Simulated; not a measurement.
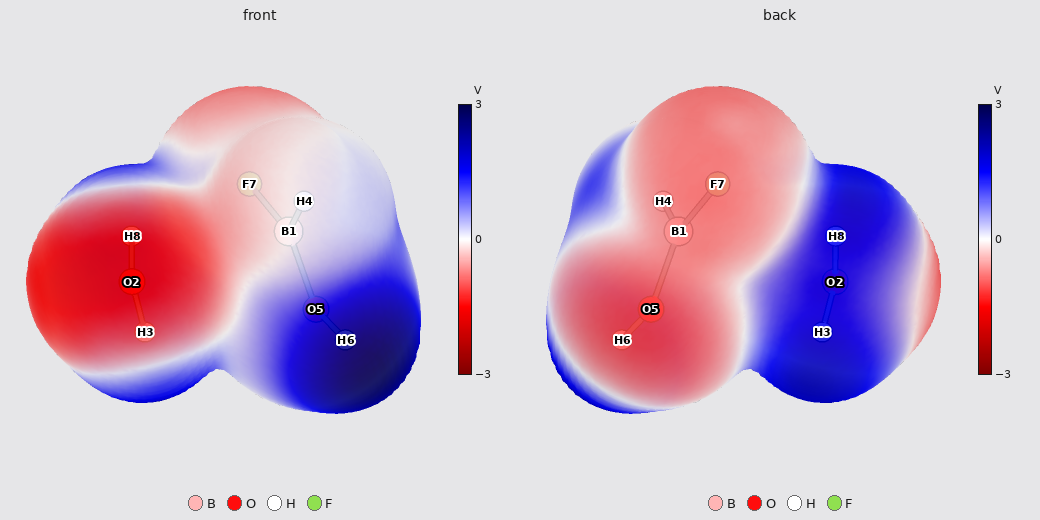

*BFH2O···H2O. The molecular electrostatic potential painted on the density surface at 0.002 e/bohr³, seen from the front and from behind; the colour scale runs from red (negative) to blue (positive).*

Not at a stationary point (largest force 0.8 eV/Å).

The calculation used RKS B3LYP-D4/def2-SVP.

```tsv
atom	x (Å)	y (Å)	z (Å)
B	-0.1461	0.4005	-0.3673
O	-0.0611	-0.0607	2.1988
H	-1.0239	-0.1646	2.1748
H	0.8514	-0.1790	-0.7036
O	-1.3933	-0.1002	-0.5168
H	-1.3914	-1.0031	-0.8562
F	-0.0620	1.6569	0.0646
H	0.0519	0.9058	2.0472
```

Describe the electrostatic potential map.

Answer. The most negative region (about −1.6 V) lies over O2, the most positive (about +2.8 V) over H6. O2 is a likely acceptor of a hydrogen bond.

The B3LYP-D4/def2-SVP relaxation behind this (8 atoms in its input) took 27 s of wall time on one thread of AMD EPYC 7R43 (Zen 3), with a peak memory of 0.15 GiB. The host was shared with other jobs. The program was a development build.
